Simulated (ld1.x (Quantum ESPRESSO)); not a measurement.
# A PAW potential for F, from input to tests, part 2 of 2

Do these settings give a usable potential? It is generated, then checked for transferability, scattering, ghosts and hardness.

ld1.x (Quantum ESPRESSO) 7.5; PBEsol, scalar-relativistic. Earlier steps stand in the parts before.

**3. Testing the new file in other configurations**

File F.test.in:

```
 &input
   title='F', zed=9., rel=1, dft='PBESOL', iswitch=2,
   config='[He] 2s2 2p5 3d-2'
 /
 &test
   file_pseudo='F.UPF', nconf=8,
   configts(1)='2s2 2p5',
   configts(2)='2s2 2p4',
   configts(3)='2s2 2p3',
   configts(4)='2s2 2p2',
   configts(5)='2s2 2p5.3',
   configts(6)='2s1 2p6',
   configts(7)='2s2 2p1',
   configts(8)='2s1 2p5'
 /
```

Started as:

```
$ ld1.x < F.test.in > F.test.out
```

F.test.out, the pseudopotential blocks:

```text
     ---------------------- Testing the pseudopotential ----------------------

     F
     scalar relativistic calculation

     atomic number is  9.00   valence charge is  7.00
     dft =SLA  PW   PSX  PSC   lsd =0 sic =0 latt =0  beta=0.20 tr2=1.0E-14
     mesh =1105 r(mesh) =  99.76081 xmin = -7.00 dx = 0.01250

     n l     nl             e AE (Ry)        e PS (Ry)    De AE-PS (Ry)
     1 0     2S   1( 2.00)       -2.18441       -2.18444        0.00003
     2 1     2P   1( 5.00)       -0.81228       -0.81228        0.00000

     eps = 8.2E-15  iter =  5

     Etot =    -198.896219 Ry,     -99.448109 Ha,   -2706.120914 eV
     Etotps =   -58.468266 Ry,     -29.234133 Ha,    -795.501286 eV

     Ekin =      50.294487 Ry,      25.147244 Ha,     684.291358 eV
     Encl =    -131.371454 Ry,     -65.685727 Ha,   -1787.399691 eV
     Ehrt =      42.414859 Ry,      21.207430 Ha,     577.083562 eV
     Ecxc =     -19.806159 Ry,      -9.903079 Ha,    -269.476515 eV
     (Ecc =      -1.503032 Ry,      -0.751516 Ha,     -20.449795 eV)

     ---------------------- End of pseudopotential test ----------------------

     ---------------------- Testing the pseudopotential ----------------------

     F
     scalar relativistic calculation

     atomic number is  9.00   valence charge is  7.00
     dft =SLA  PW   PSX  PSC   lsd =0 sic =0 latt =0  beta=0.20 tr2=1.0E-14
     mesh =1105 r(mesh) =  99.76081 xmin = -7.00 dx = 0.01250

     n l     nl             e AE (Ry)        e PS (Ry)    De AE-PS (Ry)
     1 0     2S   1( 2.00)       -3.46782       -3.46991        0.00209
     2 1     2P   1( 4.00)       -2.07413       -2.08007        0.00594  !

     eps = 9.6E-15  iter = 37

     Etot =    -197.476466 Ry,     -98.738233 Ha,   -2686.804198 eV
     Etotps =   -57.045679 Ry,     -28.522840 Ha,    -776.146003 eV
     dEtot_ae =       1.419752 Ry
     dEtot_ps =       1.422587 Ry,   Delta E=      -0.002835 Ry

     Ekin =      48.885352 Ry,      24.442676 Ha,     665.119101 eV
     Encl =    -120.973875 Ry,     -60.486937 Ha,   -1645.933418 eV
     Ehrt =      33.858281 Ry,      16.929140 Ha,     460.665375 eV
     Ecxc =     -18.815437 Ry,      -9.407718 Ha,    -255.997060 eV
     (Ecc =      -1.503032 Ry,      -0.751516 Ha,     -20.449795 eV)

     ---------------------- End of pseudopotential test ----------------------

     ---------------------- Testing the pseudopotential ----------------------

     F
     scalar relativistic calculation

     atomic number is  9.00   valence charge is  7.00
     dft =SLA  PW   PSX  PSC   lsd =0 sic =0 latt =0  beta=0.20 tr2=1.0E-14
     mesh =1105 r(mesh) =  99.76081 xmin = -7.00 dx = 0.01250

     n l     nl             e AE (Ry)        e PS (Ry)    De AE-PS (Ry)
     1 0     2S   1( 2.00)       -4.97983       -4.98297        0.00315
     2 1     2P   1( 3.00)       -3.59242       -3.60486        0.01244  !

     eps = 1.3E-15  iter = 24

     Etot =    -194.663071 Ry,     -97.331535 Ha,   -2648.526005 eV
     Etotps =   -54.222816 Ry,     -27.111408 Ha,    -737.738990 eV
     dEtot_ae =       4.233148 Ry
     dEtot_ps =       4.245450 Ry,   Delta E=      -0.012303 Ry

     Ekin =      46.006923 Ry,      23.003461 Ha,     625.956073 eV
     Encl =    -107.788776 Ry,     -53.894388 Ha,   -1466.541014 eV
     Ehrt =      25.146233 Ry,      12.573116 Ha,     342.131927 eV
     Ecxc =     -17.587195 Ry,      -8.793597 Ha,    -239.285977 eV
     (Ecc =      -1.503032 Ry,      -0.751516 Ha,     -20.449795 eV)

     ---------------------- End of pseudopotential test ----------------------

     ---------------------- Testing the pseudopotential ----------------------

     F
     scalar relativistic calculation

     atomic number is  9.00   valence charge is  7.00
     dft =SLA  PW   PSX  PSC   lsd =0 sic =0 latt =0  beta=0.20 tr2=1.0E-14
     mesh =1105 r(mesh) =  99.76081 xmin = -7.00 dx = 0.01250

     n l     nl             e AE (Ry)        e PS (Ry)    De AE-PS (Ry)
     1 0     2S   1( 2.00)       -6.68351       -6.68302       -0.00049
     2 1     2P   1( 2.00)       -5.33500       -5.35099        0.01598  !

     eps = 7.2E-15  iter = 33

     Etot =    -190.217225 Ry,     -95.108612 Ha,   -2588.037187 eV
     Etotps =   -49.762178 Ry,     -24.881089 Ha,    -677.048929 eV
     dEtot_ae =       8.678994 Ry
     dEtot_ps =       8.706088 Ry,   Delta E=      -0.027094 Ry

     Ekin =      41.508726 Ry,      20.754363 Ha,     564.754990 eV
     Encl =     -92.072114 Ry,     -46.036057 Ha,   -1252.704929 eV
     Ehrt =      16.986426 Ry,       8.493213 Ha,     231.112100 eV
     Ecxc =     -16.185216 Ry,      -8.092608 Ha,    -220.211089 eV
     (Ecc =      -1.503032 Ry,      -0.751516 Ha,     -20.449795 eV)

     ---------------------- End of pseudopotential test ----------------------

     ---------------------- Testing the pseudopotential ----------------------

     F
     scalar relativistic calculation

     atomic number is  9.00   valence charge is  7.00
     dft =SLA  PW   PSX  PSC   lsd =0 sic =0 latt =0  beta=0.20 tr2=1.0E-14
     mesh =1105 r(mesh) =  99.76081 xmin = -7.00 dx = 0.01250

     n l     nl             e AE (Ry)        e PS (Ry)    De AE-PS (Ry)
     1 0     2S   1( 2.00)       -1.85443       -1.85428       -0.00015
     2 1     2P   1( 5.30)       -0.49277       -0.49179       -0.00098

     eps = 2.5E-15  iter = 14

     Etot =    -199.091187 Ry,     -99.545594 Ha,   -2708.773594 eV
     Etotps =   -58.663093 Ry,     -29.331547 Ha,    -798.152043 eV
     dEtot_ae =      -0.194968 Ry
     dEtot_ps =      -0.194827 Ry,   Delta E=      -0.000141 Ry

     Ekin =      50.469556 Ry,      25.234778 Ha,     686.673285 eV
     Encl =    -133.887348 Ry,     -66.943674 Ha,   -1821.630164 eV
     Ehrt =      44.799475 Ry,      22.399737 Ha,     609.527907 eV
     Ecxc =     -20.044776 Ry,     -10.022388 Ha,    -272.723071 eV
     (Ecc =      -1.503032 Ry,      -0.751516 Ha,     -20.449795 eV)

     ---------------------- End of pseudopotential test ----------------------

     ---------------------- Testing the pseudopotential ----------------------

     F
     scalar relativistic calculation

     atomic number is  9.00   valence charge is  7.00
     dft =SLA  PW   PSX  PSC   lsd =0 sic =0 latt =0  beta=0.20 tr2=1.0E-14
     mesh =1105 r(mesh) =  99.76081 xmin = -7.00 dx = 0.01250

     n l     nl             e AE (Ry)        e PS (Ry)    De AE-PS (Ry)
     1 0     2S   1( 1.00)       -2.22012       -2.21820       -0.00192
     2 1     2P   1( 6.00)       -0.84401       -0.84231       -0.00170

     eps = 5.7E-15  iter = 19

     Etot =    -197.522087 Ry,     -98.761043 Ha,   -2687.424895 eV
     Etotps =   -57.093849 Ry,     -28.546925 Ha,    -776.801395 eV
     dEtot_ae =       1.374132 Ry
     dEtot_ps =       1.374417 Ry,   Delta E=      -0.000285 Ry

     Ekin =      48.786554 Ry,      24.393277 Ha,     663.774876 eV
     Encl =    -128.408740 Ry,     -64.204370 Ha,   -1747.089911 eV
     Ehrt =      42.173347 Ry,      21.086673 Ha,     573.797616 eV
     Ecxc =     -19.645010 Ry,      -9.822505 Ha,    -267.283976 eV
     (Ecc =      -1.503032 Ry,      -0.751516 Ha,     -20.449795 eV)

     ---------------------- End of pseudopotential test ----------------------

     ---------------------- Testing the pseudopotential ----------------------

     F
     scalar relativistic calculation

     atomic number is  9.00   valence charge is  7.00
     dft =SLA  PW   PSX  PSC   lsd =0 sic =0 latt =0  beta=0.20 tr2=1.0E-14
     mesh =1105 r(mesh) =  99.76081 xmin = -7.00 dx = 0.01250

     n l     nl             e AE (Ry)        e PS (Ry)    De AE-PS (Ry)
     1 0     2S   1( 2.00)       -8.55411       -8.54352       -0.01060  !
     2 1     2P   1( 1.00)       -7.27887       -7.29320        0.01434  !

     eps = 7.2E-15  iter = 32

     Etot =    -183.926283 Ry,     -91.963141 Ha,   -2502.444558 eV
     Etotps =   -43.455376 Ry,     -21.727688 Ha,    -591.240514 eV
     dEtot_ae =      14.969936 Ry
     dEtot_ps =      15.012890 Ry,   Delta E=      -0.042954 Ry

     Ekin =      35.307852 Ry,      17.653926 Ha,     480.387802 eV
     Encl =     -74.030380 Ry,     -37.015190 Ha,   -1007.234627 eV
     Ehrt =       9.935770 Ry,       4.967885 Ha,     135.183043 eV
     Ecxc =     -14.668619 Ry,      -7.334310 Ha,    -199.576732 eV
     (Ecc =      -1.503032 Ry,      -0.751516 Ha,     -20.449795 eV)

     ---------------------- End of pseudopotential test ----------------------

     ---------------------- Testing the pseudopotential ----------------------

     F
     scalar relativistic calculation

     atomic number is  9.00   valence charge is  7.00
     dft =SLA  PW   PSX  PSC   lsd =0 sic =0 latt =0  beta=0.20 tr2=1.0E-14
     mesh =1105 r(mesh) =  99.76081 xmin = -7.00 dx = 0.01250

     n l     nl             e AE (Ry)        e PS (Ry)    De AE-PS (Ry)
     1 0     2S   1( 1.00)       -3.48092       -3.48194        0.00102
     2 1     2P   1( 5.00)       -2.08348       -2.08580        0.00232

     eps = 9.0E-15  iter = 17

     Etot =    -196.080875 Ry,     -98.040438 Ha,   -2667.816217 eV
     Etotps =   -55.652525 Ry,     -27.826262 Ha,    -757.191172 eV
     dEtot_ae =       2.815343 Ry
     dEtot_ps =       2.815741 Ry,   Delta E=      -0.000398 Ry

     Ekin =      47.329651 Ry,      23.664825 Ha,     643.952706 eV
     Encl =    -118.102540 Ry,     -59.051270 Ha,   -1606.866922 eV
     Ehrt =      33.794152 Ry,      16.897076 Ha,     459.792864 eV
     Ecxc =     -18.673787 Ry,      -9.336894 Ha,    -254.069820 eV
     (Ecc =      -1.503032 Ry,      -0.751516 Ha,     -20.449795 eV)

     ---------------------- End of pseudopotential test ----------------------
```

Excitation and ionisation energies from 2s2 2p5, with the error of the potential.

```tsv
valence configuration	charge	ΔE all-electron (eV)	error AE − PS (meV)
2s2 2p4	+1	19.317	-39
2s2 2p3	+2	57.595	-167
2s2 2p2	+3	118.084	-369
2s2 2p5.3	-0.3	-2.653	-1.9
2s1 2p6	0	18.696	-3.9
2s2 2p1	+4	203.676	-584
2s1 2p5	+1	38.305	-5.4
```

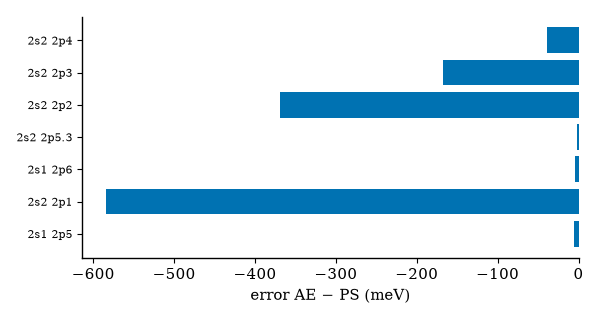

Error of the potential in each test configuration.

**4. Does it scatter like the atom?**

Taken from the files of the generation run. The phase is arctan(r·u′/u) with u = r·R, unwrapped, with energies in Ry. A pole is an energy at which the radial function vanishes at the test radius. The pseudo phase is shifted by a multiple of π to meet the all-electron one at the reference energy. Levels narrower than the energy grid can be missing from the poles. Left out: s, where the overlap operator is not positive , so their phases aren't trusted. The last column is the largest difference on the grid between −1 and +1 Ry.

| channel | radius (bohr) | reference (Ry) | poles AE | poles PS | window around the reference with phases within 0.05 rad (Ry) | largest difference near zero (rad) |
| --- | --- | --- | --- | --- | --- | --- |
| p | 1.71 | -0.81 | -0.02 | -0.02 | the whole range | 0.000 |
| d | 1.71 | -0.20 | none | none | the whole range | 0.000 |

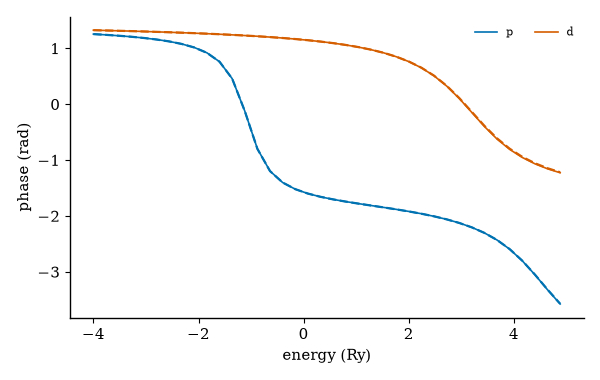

Phases by channel: all-electron solid, pseudo dashed.

**5. Cutoff and ghost test in a Bessel basis**

This step uses the generator's waves and projectors in a separate script. Basis: spherical Bessel functions vanishing at 20 bohr, q² up to the cutoff; potential fixed at the reference.

No cutoffs are read. The overlap operator is not positive in s (lowest eigenvalue -12.907), so the test is not defined there. The ghost test is not conclusive.

**6. Outcome**

The summary covers parts 1 to 2.

| quantity | value |
| --- | --- |
| cutoffs | not determined |
| bound ghosts | not determined |
| largest test error (AE − PS) | -584 meV, for 2s2 2p1 |
| largest phase difference near zero energy, channels read | 0.000 rad |
| lowest eigenvalue of the overlap (Bessel basis) | -12.907 (s) |

What this shows: The overlap operator is not positive definite in s, so a plane-wave run would break down once the basis is large enough. The worst unpolarised test, 2s2 2p1, is off by 584 meV on 203.7 eV; by total energies transferability rates as fair for so large an energy. That test lies far up in energy; among those under 40 eV, nearer to bonding, the largest error is 39 meV. No cutoffs are read. Ghosts could not be judged. Near zero energy the phases of the channels with partial waves that could be evaluated agree within 0.001 rad.

Time and hardware: the calculation behind this took 1.7 s (wall time) on one thread of Arm Neoverse V1. The machine was shared with other jobs, which can slow a run.
